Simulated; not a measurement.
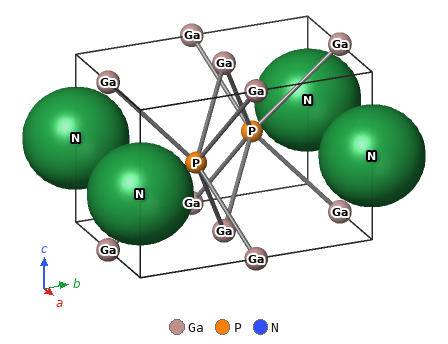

*Ga3P2N. Isosurface of the spin density (up minus down) at +0.08 e/Å³ (green), seen slightly off an axis. Sticks mark near contacts.*

Space group P6/mmm; a structure generated by program, which may or may not match a known phase; spin-polarised.

Theory: DFT PBE, scalar-relativistic, plane waves, PAW.

```
CELL_PARAMETERS angstrom
6.35541 0.00000 0.00000
-3.17770 5.50395 0.00000
0.00000 0.00000 3.47910
ATOMIC_POSITIONS crystal
Ga 0.00000 0.50000 0.00000
Ga 0.50000 0.00000 0.00000
Ga 0.50000 0.50000 0.00000
P 0.33333 0.66667 0.50000
P 0.66667 0.33333 0.50000
N 0.00000 0.00000 0.50000
```

### Describe the spin distribution.

The largest spin moments sit on N: +2.3 μB in one cell of 6 atoms: parallel main moments, as they must be, since the calculation's own cell holds one magnetic site. The cell of the calculation (6 atoms) carries 2.1 μB of net spin moment.

The PBE cell relaxation behind this (6 atoms in its input) took 3.3 min on one thread of Intel Xeon at 2.5 GHz (Skylake/Cascade Lake), with a peak memory of 0.61 GiB. The host was shared, and the program was a development build.
